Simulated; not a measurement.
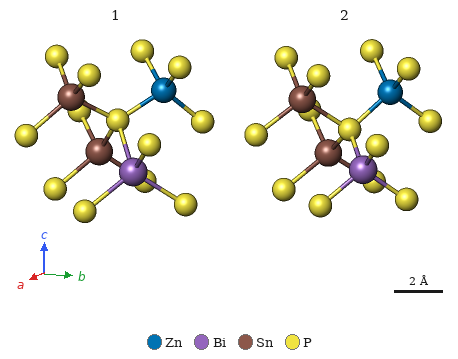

Two geometries of a defect cell of composition Zn15BiSn16P32 (cell charge +1), drawn at one scale. One is the start of a relaxation, the other its converged end. Style: ball-and-stick. Shown: the atoms within 4.2 Å of the atom that moves most (axes of the cell of the calculation (origin shifted)), slightly off an axis.

The calculation used DFT, PBEsol, PAW, plane waves. Set-up: plane-wave cutoff 420 eV; k-point mesh 1 × 1 × 1; mesh shifted by (0.25, 0.25, 0.25); no spin polarisation; atoms relaxed in a fixed cell; force threshold 0.03 eV/Å; at most 80 steps.

Which geometry has the lower energy?

Structure 1 is the relaxed one. The energy falls by 3.144 eV per cell of the calculation in 5 geometry steps. Largest force component: 3.2 eV/Å at the start, 0.025 eV/Å at the end. The largest move is that of a P atom, 0.44 Å along [−1 −1 2]. By element the largest moves are P 0.44 Å, Bi 0.23 Å, Zn 0.19 Å, Sn 0.14 Å. The cell doesn't change. Some distances before and after: Bi–P 2.353 → 2.716 Å, Bi–P 2.363 → 2.696 Å, Bi–P 2.376 → 2.708 Å, P–Zn 2.417 → 2.326 Å. Among the angles between lasting bonds that change: Bi–P–Sn 110.5° → 94.7°, Zn–P–Sn 107.5° → 120.4°, P–Zn–P 110.5° → 98.1°. The run took 9.9 s on 1 × NVIDIA GB300 Max-Q with 8 threads of Arm Neoverse-V2, peak memory 2.1 GiB.

Limits of the set-up: the cell is charged, on a uniform background, and energies carry no finite-size correction.
